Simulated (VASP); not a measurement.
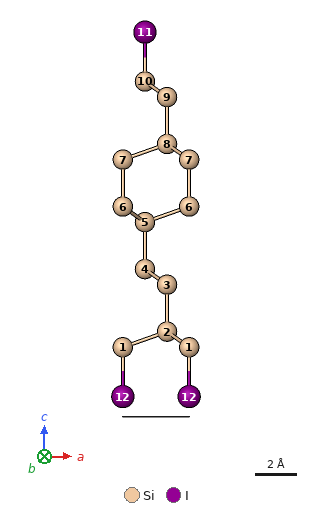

Starting structure of a slab of composition Si₅I. A ball-and-stick model of the 1 × 2 repeat of the cell, outlined in the plane, without the vacuum, seen along the b axis.

The run lets the atoms move in a fixed cell.

Theory: Kohn-Sham DFT of a periodic cell, LDA, VASP PAW LDA potentials, recommended in VASP 6.6.1.

Input file:
```
SYSTEM = Si5I
ALGO = Normal ; DIPOL = 0.5 0.5 0.500
EDIFF = 1E-6 ; EDIFFG = -0.01
ENCUT = 520 ; IBRION = 2
IDIPOL = 3 ; ISIF = 2
ISMEAR = 0 ; KPAR = 4
LASPH = .True. ; LCHARG = .False.
LDIPOL = .True. ; LREAL = .False.
LWAVE = .False. ; NELM = 120
NSW = 90 ; PREC = Accurate
SIGMA = 0.03
```

Launched with:
```bash
cat potpaw_LDA.64/Si/POTCAR potpaw_LDA.64/I/POTCAR > POTCAR
mpirun -np 4 vasp_std > vasp.out
```

The structure:
```xyz
12
Lattice="3.8205 0.0000 0.0000 -1.9103 3.3087 0.0000 0.0000 0.0000 32.1776" Properties=species:S:1:pos:R:3 pbc="T T T"
Si    0.0000    0.0000    9.4600
Si    1.9103    1.1029   10.2399
Si    1.9103    1.1029   12.5794
Si    0.0000    2.2058   13.3593
Si    0.0000    2.2058   15.6989
Si    0.0000    0.0000   16.4788
Si    0.0000    0.0000   18.8182
Si    1.9103    1.1029   19.5981
Si    1.9103    1.1029   21.9377
Si    0.0000    2.2058   22.7176
I     0.0000    2.2058   25.1776
I     0.0000    0.0000    7.0000
```

> What does the optimiser find from here?

The largest moves relative to the layer's centre, 0.045 Å, are those of I11 and I12. I11 goes along the normal (−c). By element the largest moves are I 0.045 Å, Si 0.020 Å. The cell stays as it was. Some distances before and after: Si10–I11 2.460 → 2.435 Å, Si1–Si2 2.340 → 2.333 Å. The energy falls by 12.3 meV per cell of the calculation in 17 geometry steps. The largest force component goes from 0.32 to 0.0031 eV/Å.

Cost: the LDA relaxation behind this (12 atoms in its input) needed 12 min of wall time on 4 MPI ranks of Intel Xeon Platinum 8375C (Ice Lake). The host was shared, so the time is rough.
